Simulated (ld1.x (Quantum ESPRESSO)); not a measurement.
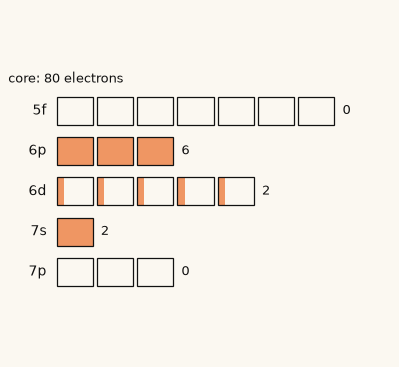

The valence shells of the reference configuration: a box for each of the 2l + 1 orbitals, shaded by the share of the shell that is filled, with the electron count at the right.

Pseudopotential generation for Th (part 1 of 2)

- system: thorium (Th, Z = 90), core [Xe] 4f14 5d10 6s2, reference valence 5f0 6p6 6d2 7s2 7p0, valence charge 10.
- method: TM potential, PBE, scalar-relativistic, made with ld1.x (Quantum ESPRESSO) 7.5

## Results in brief

- outcome: generated
- cutoffs needed: 12 Ry and 18 Ry (the cutoffs, on a coarse ladder, from which the occupation-weighted sum of valence levels, in a spherical-Bessel basis at the reference potential, stays within 10 and 1 mRy of its value at 400 Ry); ghost states and empty shells don't enter this sum
- ghost test: no ghost state below the valence levels in the p, d, f, s channels (spherical-Bessel basis up to 400 Ry, 20 bohr box)
- largest excitation error: -271 meV (all-electron minus pseudo) for 5f1 6p6 6d1 7s1 7p0, out of 7 test configurations
- range over which the phases arctan(r u′/u) at the test radius agree within 0.05 rad (a looser test near the poles than one of phase shifts): s: between about -3.4 and 1.0 Ry; p: up to about -0.4 Ry; d: up to about 0.7 Ry; f: up to about 0.2 Ry
- hardware: 1 CPU thread, shared host
- wall time: 1.9 s

## The input
```
 &input
   title='Th', zed=90., rel=1, dft='PBE', iswitch=3,
   config='[Rn] 5f0 6d2 7s2 7p0',
   nld=4, rlderiv=4.25, eminld=-4.0, emaxld=5.0, deld=0.02
 /
 &inputp
   pseudotype=2, tm=.true., lloc=0,
   nlcc=.true., rcore=1.70,
   file_pseudopw='Th.UPF', file_wfcaegen='ae.wfc', file_wfcncgen='nc.wfc', file_beta='beta', file_chi='chi'
 /
4
6P  2  1   6.00   0.00  3.00  3.00  0.0
6D  3  2   2.00   0.00  3.90  3.90  0.0
5F  4  3   0.00   0.00  2.00  2.00  0.0
7S  1  0   2.00   0.00  3.70  3.70  0.0
 &test
   configts(1)='5f0 6p6 6d2 7s2 7p0'
 /
```

## Input of the test run
```
 &input
   title='Th', zed=90., rel=1, dft='PBE', iswitch=2,
   config='[Rn] 5f0 6d2 7s2 7p0'
 /
 &test
   file_pseudo='Th.UPF', nconf=8,
   configts(1)='5f0 6p6 6d2 7s2 7p0',
   configts(2)='5f0 6p6 6d2 7s1 7p0',
   configts(3)='5f0 6p6 6d2 7s0 7p0',
   configts(4)='5f0 6p6 6d1 7s0 7p0',
   configts(5)='5f1 6p6 6d1 7s1 7p0',
   configts(6)='5f1 6p6 6d1 7s2 7p0',
   configts(7)='5f0 6p6 6d0 7s0 7p0',
   configts(8)='5f0 6p6 6d3 7s0 7p0'
 /
```

Command:
```bash
ld1.x < Th.in > Th.out
```

## Log
```
     Program LD1 v.7.5
     --------------------------- All-electron run ----------------------------

     Th
     scalar relativistic calculation

     atomic number is 90.00
     dft =PBE   lsd =0 sic =0 latt =0  beta=0.20 tr2=1.0E-14
     Exchange-correlation= PBE
                           (   1   4   3   4   0   0   0)
     mesh =1289 r(mesh) =  99.50325 a.u. xmin = -7.00 dx = 0.01250
     1 Ry =  13.60569312 eV, c = 137.03599908

     n l     nl                  e(Ry)          e(Ha)          e(eV)
     1 0     1S 1( 2.00)     -8089.5431     -4044.7715   -110063.8403
     2 0     2S 1( 2.00)     -1500.0551      -750.0275    -20409.2891
     2 1     2P 1( 6.00)     -1254.6239      -627.3120    -17070.0280
     3 0     3S 1( 2.00)      -375.9619      -187.9809     -5115.2219
     3 1     3P 1( 6.00)      -307.4729      -153.7365     -4183.3821
     4 0     4S 1( 2.00)       -94.5304       -47.2652     -1286.1518
     4 1     4P 1( 6.00)       -72.1496       -36.0748      -981.6452
     3 2     3D 1(10.00)      -246.2264      -123.1132     -3350.0809
     5 0     5S 1( 2.00)       -20.8196       -10.4098      -283.2655
     5 1     5P 1( 6.00)       -14.0063        -7.0031      -190.5651
     4 2     4D 1(10.00)       -48.9976       -24.4988      -666.6457
     6 0     6S 1( 2.00)        -3.3726        -1.6863       -45.8869
     5 2     5D 1(10.00)        -6.6807        -3.3403       -90.8955
     4 3     4F 1(14.00)       -24.2109       -12.1054      -329.4061
     6 1     6P 1( 6.00)        -1.7146        -0.8573       -23.3285
     5 3     5F 1( 0.00)        -0.2796        -0.1398        -3.8045
     6 2     6D 1( 2.00)        -0.2267        -0.1133        -3.0843
     7 0     7S 1( 2.00)        -0.3244        -0.1622        -4.4131
     7 1     7P 1( 0.00)        -0.0917        -0.0459        -1.2482

     final scf error:  5.5E-15 reached in  25 iterations

     Etot =  -52895.233354 Ry,  -26447.616677 Ha, -719676.312682 eV

     Ekin =   61732.312656 Ry,   30866.156328 Ha,  839910.901767 eV
     Encl = -133468.827397 Ry,  -66734.413699 Ha,-1815935.907054 eV
     Eh   =   19748.167878 Ry,    9874.083939 Ha,  268687.511892 eV
     Exc  =    -906.886491 Ry,    -453.443245 Ha,  -12338.819287 eV

     normalization and overlap integrals

     s(1S/1S) =  1.000000  <r> =   0.0141  <r2> =    0.0003  r(max) =   0.0084
     s(2S/2S) =  1.000000  <r> =   0.0592  <r2> =    0.0042  r(max) =   0.0498
     s(2P/2P) =  1.000000  <r> =   0.0549  <r2> =    0.0037  r(max) =   0.0423
     s(3S/3S) =  1.000000  <r> =   0.1527  <r2> =    0.0267  r(max) =   0.1405
     s(3P/3P) =  1.000000  <r> =   0.1565  <r2> =    0.0284  r(max) =   0.1441
     s(4S/4S) =  1.000000  <r> =   0.3316  <r2> =    0.1240  r(max) =   0.3167
     s(4P/4P) =  1.000000  <r> =   0.3565  <r2> =    0.1442  r(max) =   0.3371
     s(3D/3D) =  1.000000  <r> =   0.1422  <r2> =    0.0236  r(max) =   0.1165
     s(5S/5S) =  1.000000  <r> =   0.6972  <r2> =    0.5430  r(max) =   0.6621
     s(5P/5P) =  1.000000  <r> =   0.7848  <r2> =    0.6909  r(max) =   0.7318
     s(4D/4D) =  1.000000  <r> =   0.3707  <r2> =    0.1581  r(max) =   0.3371
     s(6S/6S) =  1.000000  <r> =   1.5341  <r2> =    2.6264  r(max) =   1.4193
     s(5D/5D) =  1.000000  <r> =   0.9287  <r2> =    0.9792  r(max) =   0.8292
     s(4F/4F) =  1.000000  <r> =   0.3702  <r2> =    0.1610  r(max) =   0.2975
     s(6P/6P) =  1.000000  <r> =   1.8774  <r2> =    3.9618  r(max) =   1.6698
     s(5F/5F) =  1.000000  <r> =   1.6009  <r2> =    3.2182  r(max) =   1.1476
     s(6D/6D) =  1.000000  <r> =   3.1485  <r2> =   11.7241  r(max) =   2.4295
     s(7S/7S) =  1.000000  <r> =   4.0641  <r2> =   18.6376  r(max) =   3.5349
     s(7P/7P) =  1.000000  <r> =   5.9758  <r2> =   40.9644  r(max) =   4.8924

     ------------------------ End of All-electron run ------------------------

     --------------------- Generating NC pseudopotential ---------------------

      Generating local pot.: lloc=0, matching radius rcloc =   3.7000

      Computing core charge for nlcc:

       r > 1.71 : true rho core
       r < 1.71 : rho core = a sin(br)/r    a=   3.40  b=   1.57

      Integrated core pseudo-charge :   4.82

      Wfc   6P  rcut= 3.005  Using Troullier-Martins method

      Wfc   6D  rcut= 3.858  Using Troullier-Martins method

      Wfc   5F  rcut= 2.014  Using Troullier-Martins method

     ------------------- End of pseudopotential generation -------------------

     --------------------------- All-electron run ----------------------------

     Th
     scalar relativistic calculation

     atomic number is 90.00
     dft =PBE   lsd =0 sic =0 latt =0  beta=0.20 tr2=1.0E-14
     Exchange-correlation= PBE
                           (   1   4   3   4   0   0   0)
     mesh =1289 r(mesh) =  99.50325 a.u. xmin = -7.00 dx = 0.01250
     1 Ry =  13.60569312 eV, c = 137.03599908

     n l     nl                  e(Ry)          e(Ha)          e(eV)
     1 0     1S 1( 2.00)     -8089.5431     -4044.7715   -110063.8403
     2 0     2S 1( 2.00)     -1500.0551      -750.0275    -20409.2891
     2 1     2P 1( 6.00)     -1254.6239      -627.3120    -17070.0280
     3 0     3S 1( 2.00)      -375.9619      -187.9809     -5115.2219
     3 1     3P 1( 6.00)      -307.4729      -153.7365     -4183.3821
     4 0     4S 1( 2.00)       -94.5304       -47.2652     -1286.1518
     4 1     4P 1( 6.00)       -72.1496       -36.0748      -981.6452
     3 2     3D 1(10.00)      -246.2264      -123.1132     -3350.0809
     5 0     5S 1( 2.00)       -20.8196       -10.4098      -283.2655
     5 1     5P 1( 6.00)       -14.0063        -7.0031      -190.5651
     4 2     4D 1(10.00)       -48.9976       -24.4988      -666.6457
     6 0     6S 1( 2.00)        -3.3726        -1.6863       -45.8869
     5 2     5D 1(10.00)        -6.6807        -3.3403       -90.8955
     4 3     4F 1(14.00)       -24.2109       -12.1054      -329.4061
     6 1     6P 1( 6.00)        -1.7146        -0.8573       -23.3285
     5 3     5F 1( 0.00)        -0.2796        -0.1398        -3.8045
     6 2     6D 1( 2.00)        -0.2267        -0.1133        -3.0843
     7 0     7S 1( 2.00)        -0.3244        -0.1622        -4.4131
     7 1     7P 1( 0.00)        -0.0917        -0.0459        -1.2482

     final scf error:  5.5E-15 reached in  25 iterations

     Etot =  -52895.233354 Ry,  -26447.616677 Ha, -719676.312682 eV

     Ekin =   61732.312656 Ry,   30866.156328 Ha,  839910.901767 eV
     Encl = -133468.827397 Ry,  -66734.413699 Ha,-1815935.907054 eV
     Eh   =   19748.167878 Ry,    9874.083939 Ha,  268687.511892 eV
     Exc  =    -906.886491 Ry,    -453.443245 Ha,  -12338.819287 eV

     normalization and overlap integrals

     s(1S/1S) =  1.000000  <r> =   0.0141  <r2> =    0.0003  r(max) =   0.0084
     s(2S/2S) =  1.000000  <r> =   0.0592  <r2> =    0.0042  r(max) =   0.0498
     s(2P/2P) =  1.000000  <r> =   0.0549  <r2> =    0.0037  r(max) =   0.0423
     s(3S/3S) =  1.000000  <r> =   0.1527  <r2> =    0.0267  r(max) =   0.1405
     s(3P/3P) =  1.000000  <r> =   0.1565  <r2> =    0.0284  r(max) =   0.1441
     s(4S/4S) =  1.000000  <r> =   0.3316  <r2> =    0.1240  r(max) =   0.3167
     s(4P/4P) =  1.000000  <r> =   0.3565  <r2> =    0.1442  r(max) =   0.3371
     s(3D/3D) =  1.000000  <r> =   0.1422  <r2> =    0.0236  r(max) =   0.1165
     s(5S/5S) =  1.000000  <r> =   0.6972  <r2> =    0.5430  r(max) =   0.6621
     s(5P/5P) =  1.000000  <r> =   0.7848  <r2> =    0.6909  r(max) =   0.7318
     s(4D/4D) =  1.000000  <r> =   0.3707  <r2> =    0.1581  r(max) =   0.3371
     s(6S/6S) =  1.000000  <r> =   1.5341  <r2> =    2.6264  r(max) =   1.4193
     s(5D/5D) =  1.000000  <r> =   0.9287  <r2> =    0.9792  r(max) =   0.8292
     s(4F/4F) =  1.000000  <r> =   0.3702  <r2> =    0.1610  r(max) =   0.2975
     s(6P/6P) =  1.000000  <r> =   1.8774  <r2> =    3.9618  r(max) =   1.6698
     s(5F/5F) =  1.000000  <r> =   1.6009  <r2> =    3.2182  r(max) =   1.1476
     s(6D/6D) =  1.000000  <r> =   3.1485  <r2> =   11.7241  r(max) =   2.4295
     s(7S/7S) =  1.000000  <r> =   4.0641  <r2> =   18.6376  r(max) =   3.5349
     s(7P/7P) =  1.000000  <r> =   5.9758  <r2> =   40.9644  r(max) =   4.8924

     ------------------------ End of All-electron run ------------------------

     Computing logarithmic derivative in   4.23744
     Computing logarithmic derivative in   4.23744
     Computing the partial wave expansion
       no projector for channel:   0
     R is outside the sphere for l=    1 j= 0.00
     R is outside the sphere for l=    2 j= 0.00
     R is outside the sphere for l=    3 j= 0.00

     ---------------------- Testing the pseudopotential ----------------------

     Th
     scalar relativistic calculation

     atomic number is 90.00   valence charge is 10.00
     dft =PBE   lsd =0 sic =0 latt =0  beta=0.20 tr2=1.0E-14
     mesh =1289 r(mesh) =  99.50325 xmin = -7.00 dx = 0.01250

     n l     nl             e AE (Ry)        e PS (Ry)    De AE-PS (Ry)
     4 3     5F   1( 0.00)       -0.27963       -0.27963       -0.00000
     2 1     6P   1( 6.00)       -1.71462       -1.71462       -0.00000
     3 2     6D   1( 2.00)       -0.22669       -0.22669        0.00000
     1 0     7S   1( 2.00)       -0.32436       -0.32436        0.00000
     3 1     7P   1( 0.00)       -0.09174       -0.07235       -0.01939  !

     eps = 6.2E-16  iter =  9

     Etot =  -52895.233354 Ry,  -26447.616677 Ha, -719676.312682 eV
     Etotps =   -50.808238 Ry,     -25.404119 Ha,    -691.281289 eV

     Ekin =      12.660468 Ry,       6.330234 Ha,     172.254444 eV
     Encl =     -61.861808 Ry,     -30.930904 Ha,    -841.672775 eV
     Ehrt =      36.189578 Ry,      18.094789 Ha,     492.384287 eV
     Ecxc =     -12.624199 Ry,      -6.312099 Ha,    -171.760973 eV
     (Ecc =      -4.532973 Ry,      -2.266487 Ha,     -61.674240 eV)
     Epseu=     -25.172277 Ry,     -12.586138 Ha,    -342.486273 eV

     ---------------------- End of pseudopotential test ----------------------
```

## Output of the test run (extracts)
```
     ---------------------- Testing the pseudopotential ----------------------

     Th
     scalar relativistic calculation

     atomic number is 90.00   valence charge is 10.00
     dft =PBE   lsd =0 sic =0 latt =0  beta=0.20 tr2=1.0E-14
     mesh =1289 r(mesh) =  99.50325 xmin = -7.00 dx = 0.01250

     n l     nl             e AE (Ry)        e PS (Ry)    De AE-PS (Ry)
     4 3     5F   1( 0.00)       -0.27963       -0.27963       -0.00000
     2 1     6P   1( 6.00)       -1.71462       -1.71462       -0.00000
     3 2     6D   1( 2.00)       -0.22669       -0.22669        0.00000
     1 0     7S   1( 2.00)       -0.32436       -0.32436        0.00000
     3 1     7P   1( 0.00)       -0.09174       -0.07235       -0.01939  !

     eps = 5.3E-16  iter =  9

     Etot =  -52895.233354 Ry,  -26447.616677 Ha, -719676.312686 eV
     Etotps =   -50.808238 Ry,     -25.404119 Ha,    -691.281289 eV

     Ekin =      12.660468 Ry,       6.330234 Ha,     172.254444 eV
     Encl =     -61.861808 Ry,     -30.930904 Ha,    -841.672775 eV
     Ehrt =      36.189578 Ry,      18.094789 Ha,     492.384287 eV
     Ecxc =     -12.624199 Ry,      -6.312099 Ha,    -171.760973 eV
     (Ecc =      -4.532973 Ry,      -2.266487 Ha,     -61.674240 eV)
     Epseu=     -25.172277 Ry,     -12.586138 Ha,    -342.486273 eV

     ---------------------- End of pseudopotential test ----------------------

     ---------------------- Testing the pseudopotential ----------------------

     Th
     scalar relativistic calculation

     atomic number is 90.00   valence charge is 10.00
     dft =PBE   lsd =0 sic =0 latt =0  beta=0.20 tr2=1.0E-14
     mesh =1289 r(mesh) =  99.50325 xmin = -7.00 dx = 0.01250

     n l     nl             e AE (Ry)        e PS (Ry)    De AE-PS (Ry)
     4 3     5F   1( 0.00)       -0.71913       -0.71249       -0.00664  !
     2 1     6P   1( 6.00)       -2.15573       -2.15125       -0.00448
     3 2     6D   1( 2.00)       -0.63586       -0.63491       -0.00095
     1 0     7S   1( 1.00)       -0.69505       -0.69582        0.00077
     3 1     7P   1( 0.00)       -0.40335       -0.36742       -0.03593  !

     eps = 6.3E-16  iter = 10

     Etot =  -52894.727230 Ry,  -26447.363615 Ha, -719669.426515 eV
     Etotps =   -50.301636 Ry,     -25.150818 Ha,    -684.388622 eV
     dEtot_ae =       0.506124 Ry
     dEtot_ps =       0.506602 Ry,   Delta E=      -0.000477 Ry

     Ekin =      12.804260 Ry,       6.402130 Ha,     174.210831 eV
     Encl =     -57.384721 Ry,     -28.692360 Ha,    -780.758902 eV
     Ehrt =      32.099150 Ry,      16.049575 Ha,     436.731183 eV
     Ecxc =     -12.325167 Ry,      -6.162584 Ha,    -167.692442 eV
     (Ecc =      -4.532973 Ry,      -2.266487 Ha,     -61.674240 eV)
     Epseu=     -25.495158 Ry,     -12.747579 Ha,    -346.879292 eV

     ---------------------- End of pseudopotential test ----------------------

     ---------------------- Testing the pseudopotential ----------------------

     Th
     scalar relativistic calculation

     atomic number is 90.00   valence charge is 10.00
     dft =PBE   lsd =0 sic =0 latt =0  beta=0.20 tr2=1.0E-14
     mesh =1289 r(mesh) =  99.50325 xmin = -7.00 dx = 0.01250

     n l     nl             e AE (Ry)        e PS (Ry)    De AE-PS (Ry)
     4 3     5F   1( 0.00)       -1.22170       -1.20794       -0.01377  !
     2 1     6P   1( 6.00)       -2.65779       -2.64934       -0.00845  !
     3 2     6D   1( 2.00)       -1.09477       -1.09352       -0.00125
     1 0     7S   1( 0.00)       -1.10208       -1.10520        0.00312
     3 1     7P   1( 0.00)       -0.75482       -0.70018       -0.05464  !

     eps = 5.4E-15  iter =  8

     Etot =  -52893.831816 Ry,  -26446.915908 Ha, -719657.243785 eV
     Etotps =   -49.404183 Ry,     -24.702091 Ha,    -672.178149 eV
     dEtot_ae =       1.401538 Ry
     dEtot_ps =       1.404055 Ry,   Delta E=      -0.002517 Ry

     Ekin =      12.917888 Ry,       6.458944 Ha,     175.756816 eV
     Encl =     -52.317299 Ry,     -26.158650 Ha,    -711.813121 eV
     Ehrt =      27.885390 Ry,      13.942695 Ha,     379.400057 eV
     Ecxc =     -11.997530 Ry,      -5.998765 Ha,    -163.234715 eV
     (Ecc =      -4.532973 Ry,      -2.266487 Ha,     -61.674240 eV)
     Epseu=     -25.892631 Ry,     -12.946315 Ha,    -352.287186 eV

     ---------------------- End of pseudopotential test ----------------------

     ---------------------- Testing the pseudopotential ----------------------

     Th
     scalar relativistic calculation

     atomic number is 90.00   valence charge is 10.00
     dft =PBE   lsd =0 sic =0 latt =0  beta=0.20 tr2=1.0E-14
     mesh =1289 r(mesh) =  99.50325 xmin = -7.00 dx = 0.01250

     n l     nl             e AE (Ry)        e PS (Ry)    De AE-PS (Ry)
     4 3     5F   1( 0.00)       -1.90252       -1.89232       -0.01020  !
     2 1     6P   1( 6.00)       -3.32403       -3.32050       -0.00354
     3 2     6D   1( 1.00)       -1.68119       -1.68118       -0.00001
     1 0     7S   1( 0.00)       -1.60700       -1.61113        0.00413
     3 1     7P   1( 0.00)       -1.19081       -1.10378       -0.08703  !

     eps = 6.3E-16  iter =  7

     Etot =  -52892.448702 Ry,  -26446.224351 Ha, -719638.425563 eV
     Etotps =   -48.021563 Ry,     -24.010782 Ha,    -653.366654 eV
     dEtot_ae =       2.784652 Ry
     dEtot_ps =       2.786674 Ry,   Delta E=      -0.002022 Ry

     Ekin =      11.819850 Ry,       5.909925 Ha,     160.817247 eV
     Encl =     -46.196281 Ry,     -23.098141 Ha,    -628.532428 eV
     Ehrt =      22.819010 Ry,      11.409505 Ha,     310.468449 eV
     Ecxc =     -11.409256 Ry,      -5.704628 Ha,    -155.230832 eV
     (Ecc =      -4.532973 Ry,      -2.266487 Ha,     -61.674240 eV)
     Epseu=     -25.054886 Ry,     -12.527443 Ha,    -340.889090 eV

     ---------------------- End of pseudopotential test ----------------------

     ---------------------- Testing the pseudopotential ----------------------

     Th
     scalar relativistic calculation

     atomic number is 90.00   valence charge is 10.00
     dft =PBE   lsd =0 sic =0 latt =0  beta=0.20 tr2=1.0E-14
     mesh =1289 r(mesh) =  99.50325 xmin = -7.00 dx = 0.01250

     n l     nl             e AE (Ry)        e PS (Ry)    De AE-PS (Ry)
     4 3     5F   1( 1.00)       -0.51646       -0.48547       -0.03099  !
     2 1     6P   1( 6.00)       -2.00307       -1.97438       -0.02868  !
     3 2     6D   1( 1.00)       -0.56527       -0.56130       -0.00397
     1 0     7S   1( 1.00)       -0.65626       -0.66326        0.00700  !
     3 1     7P   1( 0.00)       -0.38464       -0.35472       -0.02992  !

     eps = 5.5E-15  iter = 10

     Etot =  -52894.745824 Ry,  -26447.372912 Ha, -719669.679506 eV
     Etotps =   -50.300799 Ry,     -25.150400 Ha,    -684.377237 eV
     dEtot_ae =       0.487530 Ry
     dEtot_ps =       0.507438 Ry,   Delta E=      -0.019909 Ry

     Ekin =      19.305191 Ry,       9.652596 Ha,     262.660508 eV
     Encl =     -57.463077 Ry,     -28.731538 Ha,    -781.824990 eV
     Ehrt =      33.416405 Ry,      16.708202 Ha,     454.653346 eV
     Ecxc =     -12.702428 Ry,      -6.351214 Ha,    -172.825333 eV
     (Ecc =      -4.532973 Ry,      -2.266487 Ha,     -61.674240 eV)
     Epseu=     -32.856891 Ry,     -16.428445 Ha,    -447.040769 eV

     ---------------------- End of pseudopotential test ----------------------

     ---------------------- Testing the pseudopotential ----------------------

     Th
     scalar relativistic calculation

     atomic number is 90.00   valence charge is 10.00
     dft =PBE   lsd =0 sic =0 latt =0  beta=0.20 tr2=1.0E-14
     mesh =1289 r(mesh) =  99.50325 xmin = -7.00 dx = 0.01250

     n l     nl             e AE (Ry)        e PS (Ry)    De AE-PS (Ry)
     4 3     5F   1( 1.00)       -0.09280       -0.06768       -0.02512  !
     2 1     6P   1( 6.00)       -1.57426       -1.54936       -0.02490  !
     3 2     6D   1( 1.00)       -0.17385       -0.17013       -0.00373
     1 0     7S   1( 2.00)       -0.29986       -0.30451        0.00465
     3 1     7P   1( 0.00)       -0.08683       -0.07047       -0.01637  !

     eps = 8.4E-15  iter = 11

     Etot =  -52895.220065 Ry,  -26447.610032 Ha, -719676.131876 eV
     Etotps =   -50.781047 Ry,     -25.390524 Ha,    -690.911346 eV
     dEtot_ae =       0.013289 Ry
     dEtot_ps =       0.027190 Ry,   Delta E=      -0.013901 Ry

     Ekin =      19.049229 Ry,       9.524614 Ha,     259.177962 eV
     Encl =     -61.854234 Ry,     -30.927117 Ha,    -841.569732 eV
     Ehrt =      37.404616 Ry,      18.702308 Ha,     508.915722 eV
     Ecxc =     -12.976456 Ry,      -6.488228 Ha,    -176.553678 eV
     (Ecc =      -4.532973 Ry,      -2.266487 Ha,     -61.674240 eV)
     Epseu=     -32.404201 Ry,     -16.202101 Ha,    -440.881620 eV

     ---------------------- End of pseudopotential test ----------------------
```

(Continued in part 2.)
